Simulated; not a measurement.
## CH$_{6}$FGa: geometry relaxation (part 1 of 2)

System: CH$_{6}$FGa.
Method: RHF/def2-SVP.

The input holds or restrains some coordinates. It belongs to a series of runs on one base structure; here: pulled along the bonds that form and break, towards end B. Figures and captions count atoms from 1; the log counts them from 0 in places.

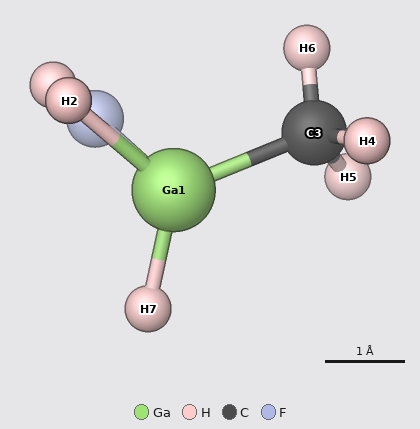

Figure 1. The structure as given in the input (ball-and-stick view, seen on its broad side; atoms are numbered from 1 in the order of the input). Sticks mark near contacts. Bond lengths as drawn: C–Ga 1.98 Å, C–H 1.11 Å, F–Ga 2.00 Å and Ga–H 1.57 to 1.92 Å.

Input
```yaml
crystal:
  periodic: [false, false, false]
  atoms:
    - { symbol: Ga, position_ang: [0.0, 0.0, 0.0] }
    - { symbol: H, position_ang: [0.0, 0.0, 1.92] }
    - { symbol: C, position_ang: [1.7147, 0.0, -0.99] }
    - { symbol: H, position_ang: [2.0443, -1.0462, -1.1602] }
    - { symbol: H, position_ang: [1.5782, 0.508, -1.9674] }
    - { symbol: H, position_ang: [2.4842, 0.5381, -0.3982] }
    - { symbol: H, position_ang: [-1.3596, 0.0, -0.785] }
    - { symbol: F, position_ang: [0.0896, 1.8959, 0.6306] }
    - { symbol: H, position_ang: [0.048, 1.0157, 1.7717] }
basis:
  gaussian: { orbitals: def2-SVP }
hamiltonian:
  xc: hf
relax:
  f_tol: 0.15
  max_steps: 25
  restrain:
    - { distance: [0, 7], at: 1.7, k: 30.0 }
    - { distance: [8, 1], at: 0.66, k: 30.0 }
    - { distance: [0, 1], at: 2.77, k: 30.0 }
    - { distance: [8, 7], at: 2.12, k: 30.0 }
output:
  orbitals: {}
```

Run on 1 thread of Arm Neoverse V2, 24 GiB of memory available, shared host.

Run as:
```bash
dft run input.yaml --threads 1 --pin off --max-ram 2048MiB --backend cpu --events-out ev --progress --plain --runs-dir out
```

What the program printed
```
The last accepted step is kept in [file] (removed where the run ends without a failure and the disk answers)
Engine: dft, aarch64-unknown-linux-gnu
Functional definition: HF
  exchange = exact_x
  correlation = 0
973 factors; integrals over basis functions are off by at most 6.3e-4 eV
mean field evaluation 1: about -56150.7044 eV, gradient 3.6e1 eV
mean field evaluation 2: about -56150.7367 eV, gradient 3.6e1 eV
mean field evaluation 4: about -56153.8061 eV, gradient 2.9e0 eV
mean field evaluation 8: about -56153.8430 eV, gradient 2.4e-4 eV
mean field -56153.84296359 eV, -2063.6156664702 hartree, gradient 2.6e-5 eV, S^2 0.000000; 0 other end points of the search recorded, 0 dependent functions left out
the calculation of the forces begins
reference -56153.84296359 eV, -2063.6156664702 hartree; 26, 26 occupied and 64, 64 virtual orbitals, 973 factors
relax step   1: F+E_penalty+E_count = -56153.84296359 eV  Δ(F+E_penalty+E_count) = +0.000e0 eV  max|allowed force component| = 3.048e0 eV/Å  E_restraint = 21.11532839 eV  max|allowed force component, restraints' pulls added| = 2.536e1 eV/Å  Δτ_max = 0.0000 Å  (34 SCF iters, accepted)
  distance Ga 0 - F 7 = 2.0000 Å
  distance H 8 - H 1 = 1.0276 Å
  distance Ga 0 - H 1 = 1.9200 Å
  distance H 8 - F 7 = 1.4417 Å
these checks for a lower state are left out or cut short: starts, cluster_reference, orbital_swaps, neighbouring_geometries, increment
973 factors; integrals over basis functions are off by at most 4.3e-4 eV
mean field evaluation 16: about -56154.7997 eV, gradient 2.8e-4 eV
mean field -56154.79969335 eV, -2063.6508256404 hartree, gradient 5.0e-5 eV, S^2 0.000000; 0 other end points of the search recorded, 0 dependent functions left out
the calculation of the forces begins
reference -56154.79969335 eV, -2063.6508256404 hartree; 26, 26 occupied and 64, 64 virtual orbitals, 973 factors
relax step   2: F+E_penalty+E_count = -56154.79969335 eV  Δ(F+E_penalty+E_count) = -9.567e-1 eV  max|allowed force component| = 3.630e0 eV/Å  E_restraint = 7.83154905 eV  max|allowed force component, restraints' pulls added| = 1.464e1 eV/Å  Δτ_max = 0.1950 Å  (38 SCF iters, accepted)
  distance Ga 0 - F 7 = 1.9218 Å
  distance H 8 - H 1 = 0.8300 Å
  distance Ga 0 - H 1 = 2.2574 Å
  distance H 8 - F 7 = 1.6943 Å
these checks for a lower state are left out or cut short: starts, cluster_reference, orbital_swaps, neighbouring_geometries, increment
973 factors; integrals over basis functions are off by at most 4.2e-4 eV
mean field -56155.41844959 eV, -2063.6735645128 hartree, gradient 3.8e-5 eV, S^2 0.000000; 0 other end points of the search recorded, 0 dependent functions left out
the calculation of the forces begins
reference -56155.41844959 eV, -2063.6735645128 hartree; 26, 26 occupied and 64, 64 virtual orbitals, 973 factors
relax step   3: F+E_penalty+E_count = -56155.41844959 eV  Δ(F+E_penalty+E_count) = -6.188e-1 eV  max|allowed force component| = 2.487e0 eV/Å  E_restraint = 1.15167850 eV  max|allowed force component, restraints' pulls added| = 7.436e0 eV/Å  Δτ_max = 0.1948 Å  (30 SCF iters, accepted)
  distance Ga 0 - F 7 = 1.7980 Å
  distance H 8 - H 1 = 0.6954 Å
  distance Ga 0 - H 1 = 2.5422 Å
  distance H 8 - F 7 = 2.0014 Å
these checks for a lower state are left out or cut short: starts, cluster_reference, orbital_swaps, neighbouring_geometries, increment
973 factors; integrals over basis functions are off by at most 3.7e-4 eV
mean field evaluation 32: about -56155.6686 eV, gradient 2.0e-5 eV
mean field -56155.66857252 eV, -2063.6827563608 hartree, gradient 3.2e-5 eV, S^2 0.000000; 0 other end points of the search recorded, 0 dependent functions left out
the calculation of the forces begins
reference -56155.66857252 eV, -2063.6827563608 hartree; 26, 26 occupied and 64, 64 virtual orbitals, 973 factors
relax step   4: F+E_penalty+E_count = -56155.66857252 eV  Δ(F+E_penalty+E_count) = -2.501e-1 eV  max|allowed force component| = 2.223e0 eV/Å  E_restraint = 0.03259007 eV  max|allowed force component, restraints' pulls added| = 1.737e0 eV/Å  Δτ_max = 0.1984 Å  (30 SCF iters, accepted)
  distance Ga 0 - F 7 = 1.7257 Å
  distance H 8 - H 1 = 0.6977 Å
  distance Ga 0 - H 1 = 2.7639 Å
  distance H 8 - F 7 = 2.1270 Å
these checks for a lower state are left out or cut short: starts, cluster_reference, orbital_swaps, neighbouring_geometries, increment
973 factors; integrals over basis functions are off by at most 3.5e-4 eV
mean field -56155.85655467 eV, -2063.6896645773 hartree, gradient 2.9e-5 eV, S^2 0.000000; 0 other end points of the search recorded, 0 dependent functions left out
the calculation of the forces begins
reference -56155.85655467 eV, -2063.6896645773 hartree; 26, 26 occupied and 64, 64 virtual orbitals, 973 factors
relax step   5: F+E_penalty+E_count = -56155.85655467 eV  Δ(F+E_penalty+E_count) = -1.880e-1 eV  max|allowed force component| = 1.390e0 eV/Å  E_restraint = 0.05840819 eV  max|allowed force component, restraints' pulls added| = 3.930e-1 eV/Å  Δτ_max = 0.2000 Å  (31 SCF iters, accepted)
  distance Ga 0 - F 7 = 1.7295 Å
  distance H 8 - H 1 = 0.7142 Å
  distance Ga 0 - H 1 = 2.7722 Å
  distance H 8 - F 7 = 2.1293 Å
these checks for a lower state are left out or cut short: starts, cluster_reference, orbital_swaps, neighbouring_geometries, increment
973 factors; integrals over basis functions are off by at most 3.5e-4 eV
mean field -56155.89042281 eV, -2063.6909092086 hartree, gradient 3.7e-5 eV, S^2 0.000000; 0 other end points of the search recorded, 0 dependent functions left out
the calculation of the forces begins
reference -56155.89042281 eV, -2063.6909092086 hartree; 26, 26 occupied and 64, 64 virtual orbitals, 973 factors
relax step   6: F+E_penalty+E_count = -56155.89042281 eV  Δ(F+E_penalty+E_count) = -3.387e-2 eV  max|allowed force component| = 1.326e0 eV/Å  E_restraint = 0.06510135 eV  max|allowed force component, restraints' pulls added| = 2.798e-1 eV/Å  Δτ_max = 0.0458 Å  (32 SCF iters, accepted)
  distance Ga 0 - F 7 = 1.7325 Å
  distance H 8 - H 1 = 0.7163 Å
  distance Ga 0 - H 1 = 2.7691 Å
  distance H 8 - F 7 = 2.1304 Å
these checks for a lower state are left out or cut short: starts, cluster_reference, orbital_swaps, neighbouring_geometries, increment
973 factors; integrals over basis functions are off by at most 3.7e-4 eV
mean field -56155.92951449 eV, -2063.6923458015 hartree, gradient 3.9e-5 eV, S^2 0.000000; 0 other end points of the search recorded, 0 dependent functions left out
the calculation of the forces begins
reference -56155.92951449 eV, -2063.6923458015 hartree; 26, 26 occupied and 64, 64 virtual orbitals, 973 factors
relax step   7: F+E_penalty+E_count = -56155.92951449 eV  Δ(F+E_penalty+E_count) = -3.909e-2 eV  max|allowed force component| = 1.497e0 eV/Å  E_restraint = 0.05595757 eV  max|allowed force component, restraints' pulls added| = 1.897e-1 eV/Å  Δτ_max = 0.1467 Å  (29 SCF iters, accepted)
  distance Ga 0 - F 7 = 1.7305 Å
  distance H 8 - H 1 = 0.7120 Å
  distance Ga 0 - H 1 = 2.7716 Å
  distance H 8 - F 7 = 2.1297 Å
these checks for a lower state are left out or cut short: starts, cluster_reference, orbital_swaps, neighbouring_geometries, increment
973 factors; integrals over basis functions are off by at most 3.5e-4 eV
mean field -56155.93602278 eV, -2063.6925849767 hartree, gradient 3.6e-5 eV, S^2 0.000000; 0 other end points of the search recorded, 0 dependent functions left out
the calculation of the forces begins
reference -56155.93602278 eV, -2063.6925849767 hartree; 26, 26 occupied and 64, 64 virtual orbitals, 973 factors
relax step   8: F+E_penalty+E_count = -56155.93602278 eV  Δ(F+E_penalty+E_count) = -6.508e-3 eV  max|allowed force component| = 1.490e0 eV/Å  E_restraint = 0.05682419 eV  max|allowed force component, restraints' pulls added| = 6.308e-2 eV/Å  Δτ_max = 0.0407 Å  (33 SCF iters, accepted)
  distance Ga 0 - F 7 = 1.7306 Å
  distance H 8 - H 1 = 0.7125 Å
  distance Ga 0 - H 1 = 2.7719 Å
  distance H 8 - F 7 = 2.1293 Å
973 factors; integrals over basis functions are off by at most 3.5e-4 eV
mean field evaluation 64: about -56153.1058 eV, gradient 3.5e1 eV
```

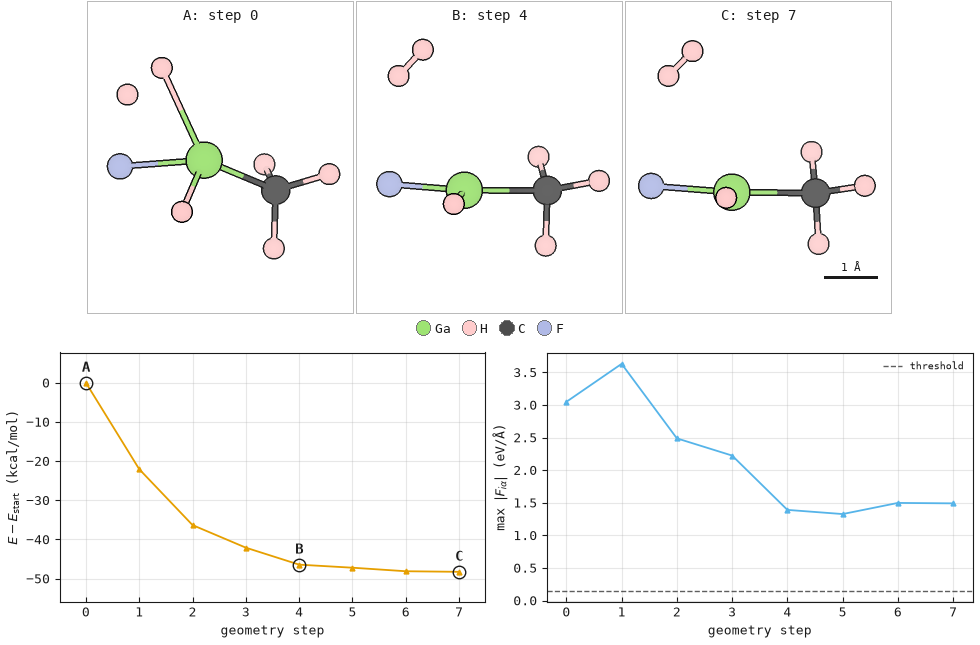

Figure 2. Frames of the restrained relaxation (ball-and-stick view, seen at a tilt) above the curves, on which the letters mark them (the first geometry is step 0 here and step 1 in the log).

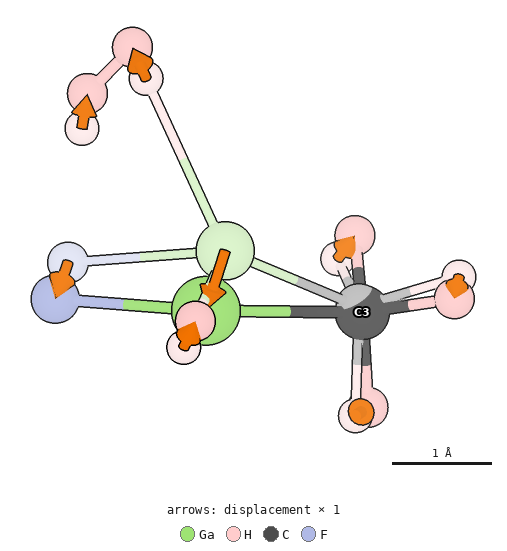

Figure 3. Start (faint) and end (solid) with the displacements as orange arrows, at true length (ball-and-stick view, seen at a tilt). The two geometries are laid on each other by the best rigid fit. Over 7 geometry steps the energy falls by 48.3 kcal/mol. Largest force component: 3 eV/Å at the start, 1.5 eV/Å at the end. The largest move after the best rigid fit is that of Ga1, 0.66 Å. Largest moves by element: Ga 0.66 Å, H 0.45 Å, F 0.45 Å, C 0.07 Å. Among the contacts that change: Ga1–H2 1.920 → 2.772 Å, H2–H9 1.028 → 0.713 Å, Ga1–F8 2.000 → 1.731 Å, C3–H4 1.110 → 1.091 Å. New bonds form: H2–H9 (1.03 → 0.71 Å). Among the angles that change: C3–Ga1–F8 96.8° → 115.1°, H7–Ga1–F8 101.3° → 114.4°, C3–Ga1–H7 120.0° → 130.5°. (Atoms are counted from 1 in the order of the input.)

The run behind this (9 atoms in its input) needed 17 s of wall time on one thread of Arm Neoverse V2. The machine was shared, and the program was a development build.
